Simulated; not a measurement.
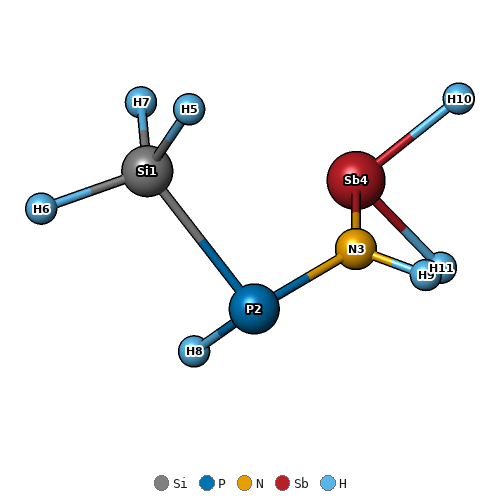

The system is H₇NPSbSi, SMILES [SiH3]P[NH][SbH2]; the picture shows the reference structure. 
- Coordinates scanned: (1) dihedral P2–N3–Sb4–H10; (2) dihedral Si1–P2–N3–Sb4.
- Nothing is relaxed (all other coordinates rigid).
- The scan uses a 9 × 9 grid.
- All energies are given in kcal/mol relative to the lowest grid point.
- Energies and slopes of some neighbouring points disagree (a jump in structure or state, or too coarse a mesh).
- Method: RKS B3LYP-D4/def2-SVP.

Its coordinates:

```
atom    x (Å)    y (Å)    z (Å)
  Si  -0.7964   1.9056   0.0733
   P   0.9793   0.7497   0.9151
   N   1.0049  -0.6090  -0.1510
  Sb  -0.4103  -2.1154  -0.3371
   H  -0.3587   2.5926  -1.1761
   H  -1.2505   2.9279   1.0643
   H  -1.9431   1.0079  -0.2664
   H   0.2680   0.2560   2.0641
   H   1.9497  -0.8615  -0.4295
   H   0.0112  -2.5127  -1.9680
   H   0.6113  -3.3982   0.2318
```

Range: dihedral P2–N3–Sb4–H10 from −180 to 140°; dihedral Si1–P2–N3–Sb4 from −180 to 140°.

**Predict the map.**

The lowest grid point is at dihedral P2–N3–Sb4–H10 = 140°, dihedral Si1–P2–N3–Sb4 = −60°. Some other grid points that lie below all their computed neighbours, which need not make them true minima: dihedral P2–N3–Sb4–H10 = −20°, dihedral Si1–P2–N3–Sb4 = −60° (0.44 kcal/mol higher); dihedral P2–N3–Sb4–H10 = −20°, dihedral Si1–P2–N3–Sb4 = 100° (1.4 kcal/mol higher); dihedral P2–N3–Sb4–H10 = 140°, dihedral Si1–P2–N3–Sb4 = 100° (2.3 kcal/mol higher). The highest grid point, dihedral P2–N3–Sb4–H10 = −100°, dihedral Si1–P2–N3–Sb4 = −20°, lies 18.4 kcal/mol above the lowest.

```
dihedral Si1–P2–N3–Sb4 ↓, dihedral P2–N3–Sb4–H10 →  −180  −140  −100   −60   −20    20    60   100  140
                                               140   3.1   4.8   4.8   2.9   2.1   4.0   5.5   4.5  2.8
                                               100   2.4   4.1   4.1   1.8   1.4   3.3   4.9   4.1  2.3
                                                60   7.1   9.2   9.1   5.8   6.0   7.5   9.1   8.5  6.8
                                                20   9.2  15.0  16.0  12.8  13.3  12.2  11.3  10.1  8.2
                                               −20   4.6   6.7  18.4  12.6  12.7  18.0   7.5   6.8  5.8
                                               −60   0.2   1.3   2.0   1.8   0.4   2.9   3.8   1.2  0.0
                                              −100   2.6   4.3   5.0   2.4   1.6   4.0   4.8   4.1  2.5
                                              −140   6.8   8.3   8.7   6.1   4.9   7.8   9.2   8.4  6.7
                                              −180   7.1   8.6   8.5   6.3   5.0   7.5   9.2   8.3  6.7
```

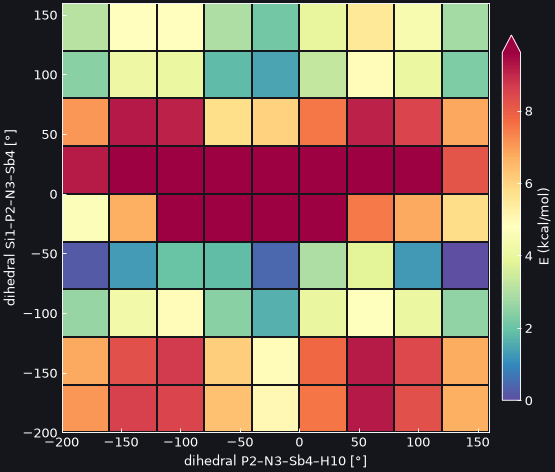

Drawn: one coloured cell a grid point, one colour for all values above the top of the scale.

Time for the 81 points that were run: 10 min on 1 thread of Intel(R) Xeon(R) Platinum 8488C (Sapphire Rapids), on a shared host.
